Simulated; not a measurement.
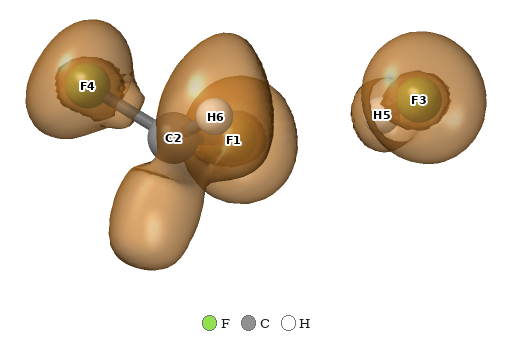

Figure. CHF$_{2}$···HF (doublet). Isosurface of the ELF at 0.75 (orange), seen from one side. Only the valence region is drawn (cores and ρ < 0.01 e/Å³ removed).

The reactant side of a reaction path; geometry: PBE0-D4/def2-TZVP.

Theory: UKS PBE0-D4/def2-TZVPP.

```xyz
6

F     0.4945    0.7471   -0.5415
C     0.4526    0.5461    0.7782
F    -1.5003   -1.0809   -1.1813
F     1.6669    0.4670    1.2751
H    -0.8889   -0.4260   -1.4069
H    -0.2247   -0.2533    1.0766
```

**What do the ELF domains correspond to?**

At this value the surface marks out one region around a hydrogen nucleus, two regions on F in which the atom's valence shell and bonds are merged and one joined region spread over several atoms (F, H), in which their bonds and any lone pairs are merged. Profiles from the grid: F1···H5 (2.01 Å): the ELF dips to about 0.05 between them; a closed-shell contact with the geometry of a hydrogen bond. C–F (1.31 Å): the ELF peaks at about 0.85 between the atoms, as expected for a polar covalent bond.

Run time: the PBE0-D4/def2-TZVPP run behind this (6 atoms in its input) took 1.4 s (wall time) on 4 threads of Arm Neoverse V1. Launch command: `dft run in.yaml --threads 4 --pin off --events-out ev --progress --plain --max-ram 9574MiB`. The host was shared, so the time is rough. The program was a development build.
